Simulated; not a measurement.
The neptunium ion Np⁵⁹⁺ in the configuration [Ar] 3d10 4s2 4p4 (high spin). The calculation used the in-house radial solver at this level: scalar-relativistic Kohn-Sham, PBE, spin-polarised, spherical densities, finite nucleus.

Wanted: the number of electrons inside radius r (solid) and the radial density 4πr²ρ (dashed).

The count levels off at 34 electrons. Half of them lie within 0.118 bohr, 90 % within 0.292 bohr and 99 % within 0.450 bohr. The radial density has minima at 0.0171 and 0.0755 bohr, where the count stands at 1.8 and 10.8; these part the shells that the density resolves.

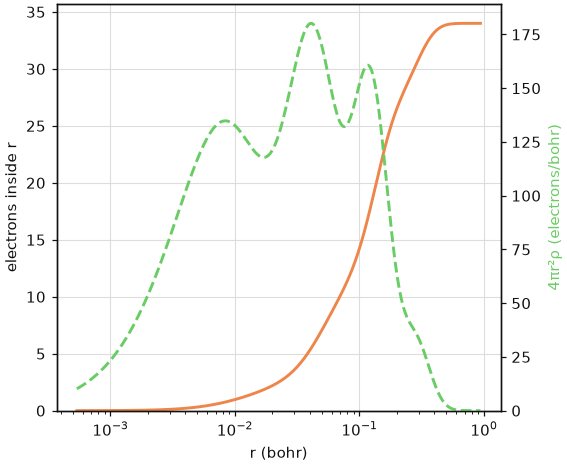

The run behind this needed 0.22 s on one thread (processor not recorded).
